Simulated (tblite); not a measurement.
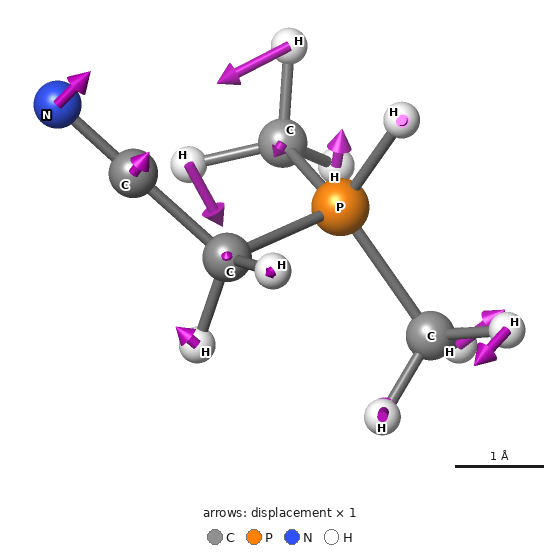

A relaxation of C4H9NP (charge +1). The starting structure is drawn; purple arrows show the displacements, at their true length. The two geometries are superimposed by the best rigid fit.

A ball-and-stick model, seen from a free direction.

Method: tblite 0.8.0, GFN2-xTB geometry optimisation, gas phase. 

Q: Atoms of which element are displaced furthest, and by how much?

A: Hydrogen: up to 0.94 Å, against 0.56 Å for nitrogen.

Q: What did the optimiser do to the structure, and how much energy did it gain?

A: An H atom moves most after the best rigid fit: 0.94 Å. By element the largest moves are H 0.94 Å, N 0.56 Å, C 0.33 Å, P 0.06 Å. Some distances before and after: C–H 1.131 → 1.091 Å, C–N 1.170 → 1.139 Å, C–H 1.107 → 1.092 Å, C–P 1.813 → 1.825 Å. Bond angles that change, for instance: C–P–C 104.4° → 110.2°, H–C–H 103.7° → 109.2°, P–C–H 105.3° → 110.6°. Among other motions, groups turn about C–P by about 45°, C–P by about 45°. After 83 geometry steps the energy has fallen by 0.375 eV.
